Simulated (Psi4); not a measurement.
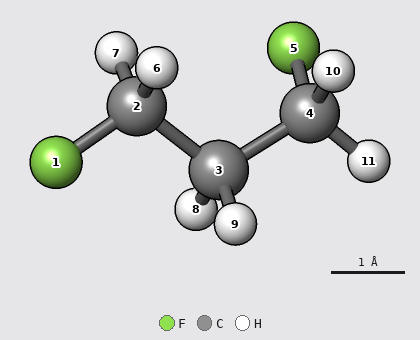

*The input geometry (ball-and-stick view, seen at a tilt; atoms are numbered from 1 in the order of the input).*

Bond lengths as drawn: C–C 1.51 Å, C–F 1.38 to 1.39 Å and C–H 1.09 to 1.10 Å.

## C₃H₆F₂: single-point calculation

The run: single-point calculation of C₃H₆F₂, SMILES FCCCF. Method and program: r2SCAN/aug-cc-pVDZ, RKS (Psi4 1.11).

The geometry comes from this level: PBE0-D4/def2-TZVP.

The input (c3h6f2.in):
```
memory 1600 MB

molecule mol {
  0 1
  F     -1.964400     1.432700    -0.107100
  C     -0.715300     1.000700     0.300600
  C     -0.375000    -0.298800    -0.387800
  C      0.967500    -0.838200     0.034700
  F      1.975600     0.040200    -0.331200
  H     -0.744500     0.875300     1.388600
  H      0.008000     1.781800     0.054100
  H     -0.388200    -0.154300    -1.471600
  H     -1.138100    -1.046200    -0.147100
  H      1.026200    -0.968100     1.120800
  H      1.173400    -1.798000    -0.445900
  units angstrom
  symmetry c1
}

set globals {
  basis aug-cc-pVDZ
  scf_type df
  guess sapgau
}

energy_value, wavefunction = energy("r2scan", return_wfn=True)
print_variables()
```

Run as:
```bash
psi4 -n 1 c3h6f2.in c3h6f2.out
```

The program's output:
```
Psi4 1.11 release

   => Loading Basis Set <=

    Name: AUG-CC-PVDZ
    Role: ORBITAL
    Keyword: BASIS

         ---------------------------------------------------------
                                   SCF
                              RKS Reference
                        1 Threads,   1525 MiB Core
         ---------------------------------------------------------

  ==> Geometry <==

    Molecular point group: c1
    Full point group: C1

    Geometry (in Angstrom), charge = 0, multiplicity = 1:

       Center              X                  Y                   Z               Mass
    ------------   -----------------  -----------------  -----------------  -----------------
         F           -1.947852645350     1.120028503469    -0.001480316900    18.998403162730
         C           -0.698752645350     0.688028503469     0.406219683100    12.000000000000
         C           -0.358452645350    -0.611471496531    -0.282180316900    12.000000000000
         C            0.984047354650    -1.150871496531     0.140319683100    12.000000000000
         F            1.992147354650    -0.272471496531    -0.225580316900    18.998403162730
         H           -0.727952645350     0.562628503469     1.494219683100     1.007825032230
         H            0.024547354650     1.469128503469     0.159719683100     1.007825032230
         H           -0.371652645350    -0.466971496531    -1.365980316900     1.007825032230
         H           -1.121552645350    -1.358871496531    -0.041480316900     1.007825032230
         H            1.042747354650    -1.280771496531     1.226419683100     1.007825032230
         H            1.189947354650    -2.110671496531    -0.340280316900     1.007825032230

  Running in c1 symmetry.

  Rotational constants: A =      0.46341  B =      0.07809  C =      0.07217 [cm^-1]
  Rotational constants: A =  13892.57519  B =   2341.18654  C =   2163.49063 [MHz]
  Nuclear repulsion =  184.503528916065250

  Charge       = 0
  Multiplicity = 1
  Electrons    = 42
  Nalpha       = 21
  Nbeta        = 21

  ==> Algorithm <==

  SCF Algorithm Type is DF.
  DIIS enabled.
  MOM disabled.
  Fractional occupation disabled.
  Guess Type is SAPGAU.
  Energy threshold   = 1.00e-06
  Density threshold  = 1.00e-06
  Integral threshold = 1.00e-12

  ==> Primary Basis <==

  Basis Set: AUG-CC-PVDZ
    Blend: AUG-CC-PVDZ
    Number of shells: 75
    Number of basis functions: 169
    Number of Cartesian functions: 179
    Spherical Harmonics?: true
    Max angular momentum: 2

  ==> DFT Potential <==

   => LibXC <=

    Version 7.1.2

   => Composite Functional: R2SCAN <=

    r2SCAN Meta-GGA XC Functional  (0.1021/acs.jpclett.0c02405)

    Deriv               =              1
    GGA                 =           TRUE
    Meta                =           TRUE

    Exchange Hybrid     =          FALSE
    MP2 Hybrid          =          FALSE

   => Exchange Functionals <=

    1.0000   XC_MGGA_X_R2SCAN

   => Correlation Functionals <=

    1.0000   XC_MGGA_C_R2SCAN

   => LibXC Density Thresholds  <==

    XC_MGGA_C_R2SCAN:  1.00E-15
    XC_MGGA_X_R2SCAN:  1.00E-11

   => Molecular Quadrature <=

    Radial Scheme          =       TREUTLER
    Pruning Scheme         =           NONE
    Nuclear Scheme         =       TREUTLER

    Blocking Scheme        =         OCTREE
    BS radius alpha        =              1
    Pruning alpha          =              1
    Radial Points          =             75
    Spherical Points       =            302
    Total Points           =         236976
    Total Blocks           =           1796
    Max Points             =            256
    Max Functions          =            169
    Weights Tolerance      =       1.00E-15

   => Loading Basis Set <=

    Name: (AUG-CC-PVDZ AUX)
    Role: JKFIT
    Keyword: DF_BASIS_SCF

   => Loading Basis Set <=

    Name: SAP_HELFEM_LARGE
    Role: ORBITAL
    Keyword: SAPGAU_BASIS

  ==> Integral Setup <==

  DFHelper Memory: AOs need 0.139 GiB; user supplied 0.139 GiB.
  SCF_SUBTYPE=INCORE selected. In-core MEM_DF algorithm will be used.
  Using in-core AOs.

  ==> MemDFJK: Density-Fitted J/K Matrices <==

    J tasked:                   Yes
    K tasked:                    No
    wK tasked:                   No
    Memory [MiB]:               142
    Algorithm:                 Core
    Schwarz Cutoff:           1E-12
    Mask sparsity (%):       0.9383
    Fitting Condition:        1E-10

   => Auxiliary Basis Set <=

  Basis Set: (AUG-CC-PVDZ AUX)
    Blend: AUG-CC-PVDZ-JKFIT
    Number of shells: 212
    Number of basis functions: 622
    Number of Cartesian functions: 715
    Spherical Harmonics?: true
    Max angular momentum: 3

  Cached 33.4% of DFT collocation blocks in 0.889 [GiB].

  Minimum eigenvalue in the overlap matrix is 6.8150785776E-05.
  Reciprocal condition number of the overlap matrix is 5.0791786965E-06.
    Using symmetric orthogonalization.

  ==> Pre-Iterations <==

   -------------------------------------------------------
    Irrep   Nso     Nmo     Nalpha   Nbeta   Ndocc  Nsocc
   -------------------------------------------------------
     A        169     169      21      21      21       0
   -------------------------------------------------------
    Total     169     169      21      21      21       0
   -------------------------------------------------------

  ==> Iterations <==

                           Total Energy        Delta E     RMS |[F,P]|

   @DF-RKS iter   1:  -316.60236374311768   -3.16602e+02   7.71385e-03 ADIIS/DIIS
   @DF-RKS iter   2:  -313.98462414360944    2.61774e+00   1.31682e-02 ADIIS/DIIS
   @DF-RKS iter   3:  -317.47521535523612   -3.49059e+00   8.94724e-04 ADIIS/DIIS
   @DF-RKS iter   4:  -317.48081723384644   -5.60188e-03   7.72019e-04 ADIIS/DIIS
   @DF-RKS iter   5:  -317.48791986962800   -7.10264e-03   2.04745e-04 ADIIS/DIIS
   @DF-RKS iter   6:  -317.48825961005315   -3.39740e-04   8.33845e-05 DIIS
   @DF-RKS iter   7:  -317.48833297356475   -7.33635e-05   1.69479e-05 DIIS
   @DF-RKS iter   8:  -317.48833616481625   -3.19125e-06   2.85302e-06 DIIS
   @DF-RKS iter   9:  -317.48833621060231   -4.57861e-08   2.28418e-06 DIIS
   @DF-RKS iter  10:  -317.48833626218743   -5.15851e-08   3.49232e-07 DIIS
  Energy and wave function converged.

  ==> Post-Iterations <==

   Electrons on quadrature grid:
      Ntotal   =   41.9999984029 ; deviation = -1.597e-06

    Orbital Energies [Eh]
    ---------------------

    Doubly Occupied:

       1A    -24.505282     2A    -24.499657     3A    -10.133025
       4A    -10.124672     5A    -10.062411     6A     -1.166768
       7A     -1.161228     8A     -0.774261     9A     -0.663982
      10A     -0.585486    11A     -0.488916    12A     -0.483942
      13A     -0.463787    14A     -0.451112    15A     -0.426294
      16A     -0.400599    17A     -0.367173    18A     -0.330917
      19A     -0.312900    20A     -0.303129    21A     -0.295627

    Virtual:

      22A      0.004819    23A      0.020119    24A      0.025905
      25A      0.026603    26A      0.051710    27A      0.056460
      28A      0.061236    29A      0.064823    30A      0.083408
      31A      0.104115    32A      0.106985    33A      0.110424
      34A      0.111417    35A      0.120772    36A      0.127402
      37A      0.129532    38A      0.138835    39A      0.141234
      40A      0.157659    41A      0.165073    42A      0.177453
      43A      0.192192    44A      0.196938    45A      0.215518
      46A      0.230283    47A      0.240161    48A      0.251870
      49A      0.268903    50A      0.288227    51A      0.306681
      52A      0.319461    53A      0.327177    54A      0.327983
      55A      0.332562    56A      0.345111    57A      0.348648
      58A      0.351605    59A      0.367800    60A      0.385227
      61A      0.386846    62A      0.396896    63A      0.406029
      64A      0.425474    65A      0.432134    66A      0.454597
      67A      0.473951    68A      0.480450    69A      0.496134
      70A      0.517632    71A      0.526708    72A      0.530880
      73A      0.554229    74A      0.578457    75A      0.581675
      76A      0.610771    77A      0.621859    78A      0.650570
      79A      0.664348    80A      0.666947    81A      0.677013
      82A      0.696868    83A      0.699371    84A      0.704705
      85A      0.728395    86A      0.742708    87A      0.758749
      88A      0.790087    89A      0.795830    90A      0.807348
      91A      0.826747    92A      0.841068    93A      0.904184
      94A      0.933070    95A      0.966808    96A      0.984126
      97A      1.038284    98A      1.055306    99A      1.133358
     100A      1.161143   101A      1.188288   102A      1.212390
     103A      1.230272   104A      1.268810   105A      1.285863
     106A      1.337618   107A      1.354863   108A      1.378603
     109A      1.385378   110A      1.410923   111A      1.433507
     112A      1.459185   113A      1.495903   114A      1.525264
     115A      1.535716   116A      1.570859   117A      1.602112
     118A      1.612959   119A      1.634500   120A      1.657348
     121A      1.688984   122A      1.695401   123A      1.729312
     124A      1.770242   125A      1.789694   126A      1.806309
     127A      1.827645   128A      1.857909   129A      1.875047
     130A      1.900116   131A      1.910256   132A      1.939298
     133A      1.971091   134A      1.988575   135A      1.999350
     136A      2.046409   137A      2.081730   138A      2.104995
     139A      2.172685   140A      2.196698   141A      2.233410
     142A      2.303509   143A      2.334644   144A      2.362497
     145A      2.383016   146A      2.460804   147A      2.484413
     148A      2.531358   149A      2.549436   150A      2.587885
     151A      2.619119   152A      2.708864   153A      2.757997
     154A      2.799260   155A      2.824735   156A      2.907417
     157A      2.913131   158A      3.290268   159A      3.462081
     160A      4.603037   161A      4.619244   162A      4.634090
     163A      4.647618   164A      4.707516   165A      4.716925
     166A      4.735358   167A      4.740174   168A      4.741435
     169A      4.754085

    Final Occupation by Irrep:
              A
    DOCC [    21 ]
    NA   [    21 ]
    NB   [    21 ]

  @DF-RKS Final Energy:  -317.48833626218743

   => Energetics <=

    Nuclear Repulsion Energy =            184.5035289160652496
    One-Electron Energy =                -802.4627689400531381
    Two-Electron Energy =                 339.7755192172435272
    DFT Exchange-Correlation Energy =     -39.3046154554430984
    Empirical Dispersion Energy =           0.0000000000000000
    VV10 Nonlocal Energy =                  0.0000000000000000
    Total Energy =                       -317.4883362621874312

Computation Completed

Properties will be evaluated at   0.000000,   0.000000,   0.000000 [a0]

Properties computed using the SCF density matrix

 Multipole Moments:

 ------------------------------------------------------------------------------------
     Multipole            Electronic (a.u.)      Nuclear  (a.u.)        Total (a.u.)
 ------------------------------------------------------------------------------------

 L = 1.  Multiply by 2.5417464519 to convert [e a0] to [Debye]
 Dipole X            :          0.0977021           -0.0079578            0.0897443
 Dipole Y            :          3.0968533           -3.7858827           -0.6890294
 Dipole Z            :         -0.9722994            1.2759935            0.3036941
 Magnitude           :                                                    0.7583176

 ------------------------------------------------------------------------------------

	total time  =         35 seconds =       0.58 minutes

  Variable Map:
  ----------------------------------------------------------------------------
  "CURRENT ENERGY"              =>    -317.488336262187
  "CURRENT REFERENCE ENERGY"    =>    -317.488336262187
  "DD SOLVATION ENERGY"         =>       0.000000000000
  "DFT FUNCTIONAL TOTAL ENERGY" =>    -317.488336262187
  "DFT TOTAL ENERGY"            =>    -317.488336262187
  "DFT VV10 ENERGY"             =>       0.000000000000
  "DFT XC ENERGY"               =>     -39.304615455443
  "GRID ELECTRONS ALPHA"        =>      20.999999201458
  "GRID ELECTRONS BETA"         =>      20.999999201458
  "GRID ELECTRONS TOTAL"        =>      41.999998402916
  "NUCLEAR REPULSION ENERGY"    =>     184.503528916065
  "ONE-ELECTRON ENERGY"         =>    -802.462768940053
  "PCM POLARIZATION ENERGY"     =>       0.000000000000
  "PE ENERGY"                   =>       0.000000000000
  "SCF ITERATION ENERGY"        =>    -317.488336262187
  "SCF ITERATIONS"              =>      10.000000000000
  "SCF TOTAL ENERGY"            =>    -317.488336262187
  "TWO-ELECTRON ENERGY"         =>     339.775519217244
  "XC GRID RADIAL POINTS"       =>      75.000000000000
  "XC GRID SPHERICAL POINTS"    =>     302.000000000000
  "XC GRID TOTAL POINTS"        =>  236976.000000000000

  Array Variable Map:
  ----------------------------------------------------------------------------
  "CURRENT DIPOLE"              =>       0.089744252057 ... 0.303694067275 1 by 3
  "SCF DIPOLE"                  =>       0.089744252057 ... 0.303694067275 1 by 3
  "SCF TOTAL ENERGIES"          =>    -316.602363743118 ... -317.488336262187 1 by 10

    Psi4 run time: 0:00:34.82
```

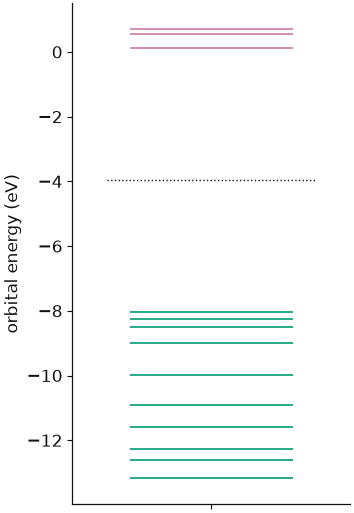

*Orbital energies near the frontier; the dotted line parts filled from empty levels, and levels within 0.02 eV of each other stand side by side.*

Highest filled −8.04 eV, lowest empty 0.13 eV, 8.17 eV apart.

Summary:

| quantity | value |
| --- | --- |
| outcome | converged |
| total energy | −317.488336 hartree |
| basis functions | 169 |
| HOMO | −8.04 eV |
| LUMO | 0.13 eV |
| dipole moment | 1.93 D |
| hardware | 1 thread of Intel Xeon (Sapphire Rapids), 16 GiB of memory available, shared host |
| wall time | 36 s |
| peak memory | 1.3 GiB |
